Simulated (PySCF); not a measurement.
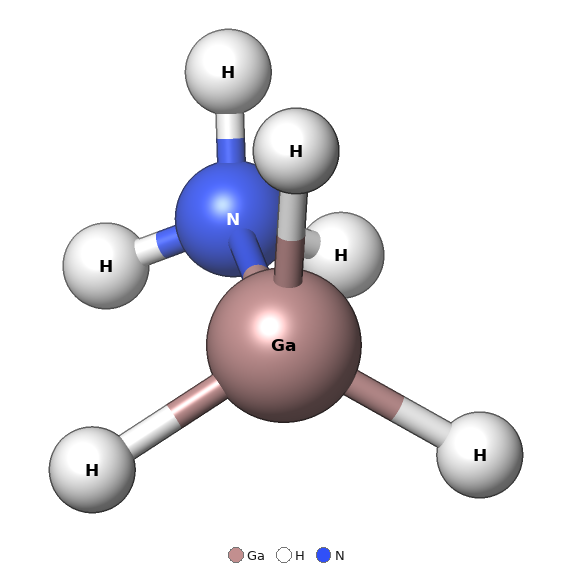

A ball-and-stick model of a molecule. Every bond is drawn as one stick, whatever its order.

Computed geometry: PBE0-D4/def2-TZVP optimisation. No frequency run is at hand to confirm it as a minimum.

Description:

The molecule is GaH₆N. This geometry has C3v symmetry. Coordination: 1 Ga tetrahedral; 1 N tetrahedral.

The PBE0-D4/def2-TZVP run behind this (8 atoms in its input) took 86 s of wall time on 4 threads of Arm Neoverse V1. The host was shared with other jobs, which can slow a run.
